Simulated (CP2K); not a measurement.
# PBE/DZVP-MOLOPT-SR-GTH (core potential) run of SnH4 (SMILES [SnH4])

What is the vertical singlet–triplet gap of SnH4 at PBE/DZVP-MOLOPT-SR-GTH (core potential)? 

The results are computed with CP2K 2026.2.

## (1) Starting point

The species is SnH4 (5 atoms), meant as a singlet with charge 0. SMILES: `[SnH4]`. The coordinates come from a PBE0-D4/def2-TZVP relaxation.

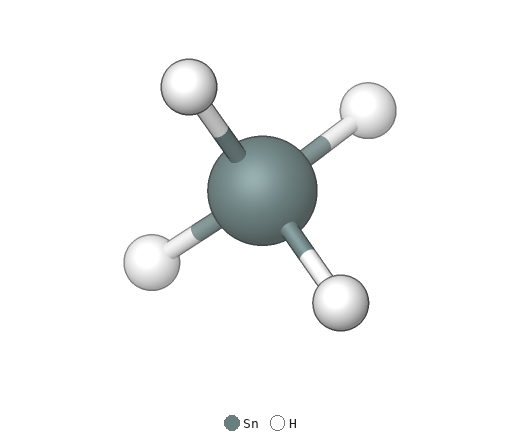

Viewed from a chosen angle; tin teal, hydrogen white.

## (2) The energy at PBE/DZVP-MOLOPT-SR-GTH (core potential)

The input, molecule.xyz:

```xyz
5

Sn     0.000030     0.000010     0.000040
H      0.823920    -0.853480     1.222940
H     -1.563610     0.403420     0.543140
H     -0.116810    -0.974610    -1.392490
H      0.856470     1.424640    -0.373640
```

The input, run.inp:

```
&FORCE_EVAL
  METHOD QUICKSTEP
  &DFT
    BASIS_SET_FILE_NAME BASIS_MOLOPT
    POTENTIAL_FILE_NAME GTH_POTENTIALS
    # Quickstep
    &QS
      METHOD GPW
      EPS_DEFAULT 1.0E-10
    &END QS
    &MGRID
      CUTOFF 400
      REL_CUTOFF 50
      NGRIDS 4
    &END MGRID
    # no periodic images
    &POISSON
      PERIODIC NONE
      POISSON_SOLVER MULTIPOLE
    &END POISSON
    &SCF
      SCF_GUESS ATOMIC
      EPS_SCF 1.0E-06
      MAX_SCF 100
      ADDED_MOS 10
      &DIAGONALIZATION
        ALGORITHM STANDARD
      &END DIAGONALIZATION
      &MIXING
        METHOD DIRECT_P_MIXING
        ALPHA 0.4
      &END MIXING
    &END SCF
    # exchange and correlation
    &XC
      &XC_FUNCTIONAL PBE
      &END XC_FUNCTIONAL
    &END XC
    &PRINT
      &MOMENTS
        PERIODIC F
        REFERENCE COM
        MAX_MOMENT 1
      &END MOMENTS
      &MO ON
        ENERGIES T
        OCCUPATION_NUMBERS T
        NDIGITS 6
        &EACH
          QS_SCF 0
        &END EACH
        ADD_LAST NUMERIC
      &END MO
      &HIRSHFELD OFF
      &END HIRSHFELD
    &END PRINT
  &END DFT
  &SUBSYS
    # vacuum box
    &CELL
      ABC 9.4 9.4 9.6
      PERIODIC NONE
    &END CELL
    &TOPOLOGY
      COORD_FILE_NAME molecule.xyz
      COORD_FILE_FORMAT XYZ
      &CENTER_COORDINATES
      &END CENTER_COORDINATES
    &END TOPOLOGY
    &KIND Sn
      BASIS_SET DZVP-MOLOPT-SR-GTH-q4
      POTENTIAL GTH-PBE-q4
    &END KIND
    &KIND H
      BASIS_SET DZVP-MOLOPT-SR-GTH-q1
      POTENTIAL GTH-PBE-q1
    &END KIND
  &END SUBSYS
&END FORCE_EVAL

&GLOBAL
  PROJECT_NAME run
  RUN_TYPE ENERGY
  PRINT_LEVEL MEDIUM
&END GLOBAL
```

Command:

```sh
$ OMP_NUM_THREADS=1 cp2k.psmp run.inp > run.out
```

Log:

```text
CP2K| version string:                                       CP2K version 2026.2
[...]
 GLOBAL| Method name                                                        CP2K
[...]
 GLOBAL| Run type                                                         ENERGY
[...]
 DFT| Spin restricted Kohn-Sham (RKS) calculation                            RKS
 DFT| Multiplicity                                                             1
[...]
 DFT| Charge                                                                   0
[...]
 FUNCTIONAL| PBE:
 QS| Method:                                                                 GPW
[...]
 QS| Density cutoff [a.u.]:                                                200.0
[...]
 QS| Relative density cutoff [a.u.]:                                        25.0
[...]
                             - Atoms:                                          5
[...]
                             - Spherical basis functions:                     33
[...]
 Number of electrons:                                                          8
[...]
     1 P_Mix/Diag. 0.40E+00    0.9     0.73339655        -5.1973849786 -5.20E+00
[...]
    11 DIIS/Diag.  0.54E-06    0.9     0.00000053        -5.7657398105 -7.68E-11
  *** SCF run converged in    11 steps ***
[...]
  Overlap energy of the core charge distribution:               0.00000216487599
  Self energy of the core charge distribution:                -13.10225396503467
  Core Hamiltonian energy:                                      3.50889759854470
  Hartree energy:                                               6.20088518742431
  Exchange-correlation energy:                                 -2.37327079627334
  Total energy:                                                -5.76573981046301
[...]
                     Mulliken Population Analysis
 #  Atom  Element  Kind  Atomic population                           Net charge
       1     Sn       1          4.326683                             -0.326683
       2     H        2          0.918442                              0.081558
       3     H        2          0.918219                              0.081781
       4     H        2          0.918331                              0.081669
       5     H        2          0.918326                              0.081674
 # Total charge                              8.000000                  0.000000
[...]
  Dipole moment [Debye]
    X= -0.5256722E-02 Y=  0.3068577E-02 Z= -0.1263073E-02  Total=      0.0062165
 ENERGY| Total FORCE_EVAL ( QS ) energy [hartree]             -5.765739810463009
[...]
```

Wall time 11 s (1 thread of Arm Neoverse V2, shared host); peak memory 0.73 GiB.

## (3) The triplet at the same level

The input, mol.inp:

```
&GLOBAL
 PROJECT_NAME mol
 RUN_TYPE ENERGY
 PRINT_LEVEL MEDIUM
&END GLOBAL

&FORCE_EVAL
 METHOD QS
 &DFT
  BASIS_SET_FILE_NAME BASIS_MOLOPT
  POTENTIAL_FILE_NAME GTH_POTENTIALS
  CHARGE 0
  MULTIPLICITY 3
  LSD T
  &QS
   METHOD GPW
   EPS_DEFAULT 1.0E-10
  &END QS
  &MGRID
   CUTOFF 400
   REL_CUTOFF 50
   NGRIDS 4
  &END MGRID
  &POISSON
   PERIODIC NONE
   POISSON_SOLVER MULTIPOLE
  &END POISSON
  &SCF
   SCF_GUESS ATOMIC
   EPS_SCF 1.0E-06
   MAX_SCF 50
   &OT ON
    MINIMIZER DIIS
    PRECONDITIONER FULL_ALL
   &END OT
   &OUTER_SCF
    EPS_SCF 1.0E-06
    MAX_SCF 8
   &END OUTER_SCF
  &END SCF
  &XC
   &XC_FUNCTIONAL PBE
   &END XC_FUNCTIONAL
  &END XC
  &PRINT
   &MOMENTS
    PERIODIC F
    REFERENCE COM
    MAX_MOMENT 1
   &END MOMENTS
   &MO_CUBES
    NLUMO 5
    NHOMO -1
    WRITE_CUBE F
   &END MO_CUBES
   &HIRSHFELD OFF
   &END HIRSHFELD
  &END PRINT
 &END DFT
 &SUBSYS
  &CELL
   ABC [angstrom] 9.4 9.4 9.6
   PERIODIC NONE
  &END CELL
  &COORD
   Sn     0.000030     0.000010     0.000040
   H      0.823920    -0.853480     1.222940
   H     -1.563610     0.403420     0.543140
   H     -0.116810    -0.974610    -1.392490
   H      0.856470     1.424640    -0.373640
  &END COORD
  &TOPOLOGY
   &CENTER_COORDINATES
   &END CENTER_COORDINATES
  &END TOPOLOGY
  &KIND Sn
   BASIS_SET DZVP-MOLOPT-SR-GTH-q4
   POTENTIAL GTH-PBE-q4
  &END KIND
  &KIND H
   BASIS_SET DZVP-MOLOPT-SR-GTH-q1
   POTENTIAL GTH-PBE-q1
  &END KIND
 &END SUBSYS
&END FORCE_EVAL
```

Command:

```sh
$ OMP_NUM_THREADS=1 cp2k.psmp -i mol.inp > mol.out 2>&1
```

Log:

```text
CP2K| version string:                                       CP2K version 2026.2
[...]
 GLOBAL| Method name                                                        CP2K
[...]
 GLOBAL| Run type                                                         ENERGY
[...]
 DFT| Spin unrestricted (spin-polarized) Kohn-Sham calculation               UKS
 DFT| Multiplicity                                                             3
[...]
 DFT| Charge                                                                   0
[...]
 FUNCTIONAL| PBE:
 QS| Method:                                                                 GPW
[...]
 QS| Density cutoff [a.u.]:                                                200.0
[...]
 QS| Relative density cutoff [a.u.]:                                        25.0
[...]
                             - Atoms:                                          5
[...]
                             - Spherical basis functions:                     33
[...]
 Number of electrons:                                                          5
[...]
     1 OT DIIS     0.15E+00    1.4     0.08952137        -5.1472701405 -5.15E+00
[...]
    18 OT DIIS     0.15E+00    1.6     0.00000083        -5.4859969012 -5.06E-10
  *** SCF run converged in    18 steps ***
[...]
  Overlap energy of the core charge distribution:               0.00000216487599
  Self energy of the core charge distribution:                -13.10225396503467
  Core Hamiltonian energy:                                      3.68923237062282
  Hartree energy:                                               6.28608424197898
  Exchange-correlation energy:                                 -2.35906171366186
  Total energy:                                                -5.48599690121874
[...]
                     Mulliken Population Analysis
 #  Atom  Element  Kind  Atomic population (alpha,beta) Net charge  Spin moment
       1     Sn       1         2.697872     1.651932    -0.349804     1.045939
       2     H        2         0.481958     0.421828     0.096214     0.060130
       3     H        2         0.481651     0.421770     0.096579     0.059881
       4     H        2         0.481858     0.421729     0.096413     0.060129
       5     H        2         0.856661     0.082740     0.060599     0.773921
 # Total charge and spin        5.000000     3.000000     0.000000     2.000000
[...]
  Dipole moment [Debye]
    X=  0.1167453E+01 Y=  0.1976764E+01 Z= -0.5155000E+00  Total=      2.3529303
[...]
 HOMO - LUMO gap [eV] :    0.557818
 ENERGY| Total FORCE_EVAL ( QS ) energy [hartree]             -5.485996901218742
[...]
```

It took 1.8 min on 1 thread of Arm Neoverse V2, shared host; peak memory 0.92 GiB.

## (4) Summary of results

Level: PBE/DZVP-MOLOPT-SR-GTH (core potential).

```
                                        quantity        value
                           singlet: total energy  -5.76574 Eh
                          singlet: dipole moment       0.01 D
                            singlet: HOMO energy     -7.83 eV
                            singlet: LUMO energy      0.48 eV
                          singlet: HOMO–LUMO gap      8.32 eV
                           triplet: total energy  -5.48600 Eh
                          triplet: dipole moment       2.35 D
     triplet: HOMO energy (highest over α and β)     -0.74 eV
                                   triplet: ⟨S²⟩        2.001
vertical energy of the triplet above the singlet     7.612 eV
```

What this shows: At this shape the triplet lies 7.61 eV (176 kcal/mol) above the singlet.
